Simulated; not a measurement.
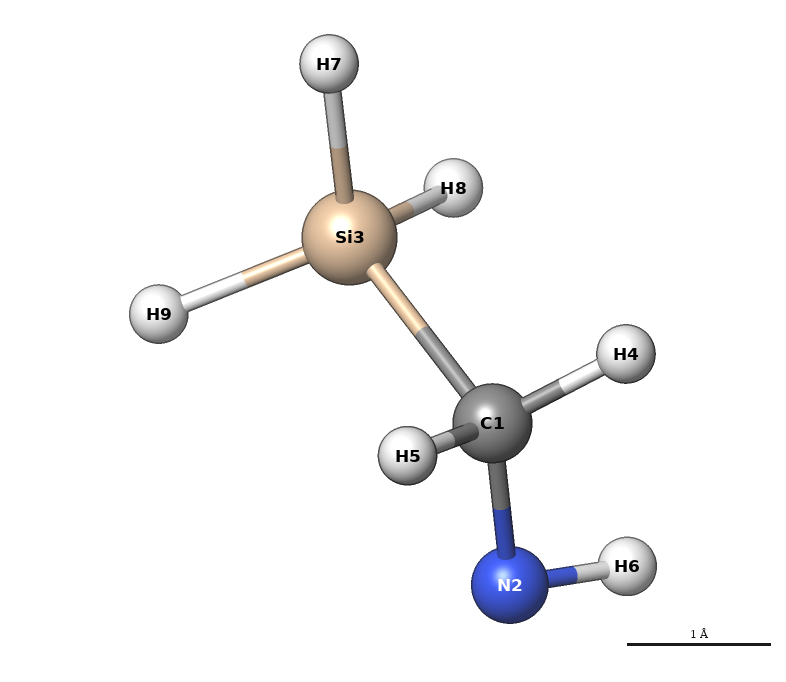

Orthographic view with a scale bar. The species is neutral and a spin doublet. The computed structure is the end point of a PBE0-D4/def2-TZVP optimisation.

Give an XYZ file in the frame of the picture: x to the right, y up, z towards the viewer, origin at the mean of the atomic positions.

```xyz
9
CH6NSi
C    0.37  -0.49   0.63
N    0.50  -1.62  -0.20
Si  -0.63   0.82  -0.34
H    1.31   0.00   0.94
H   -0.22  -0.71   1.52
H    1.32  -1.49  -0.79
H   -0.77   2.04   0.50
H    0.10   1.17  -1.59
H   -1.97   0.28  -0.68
```

Timing: the PBE0-D4/def2-TZVP run behind this (9 atoms in its input) took 78 s of wall time on 4 threads of AMD EPYC. The host was shared, and the program was a development build.
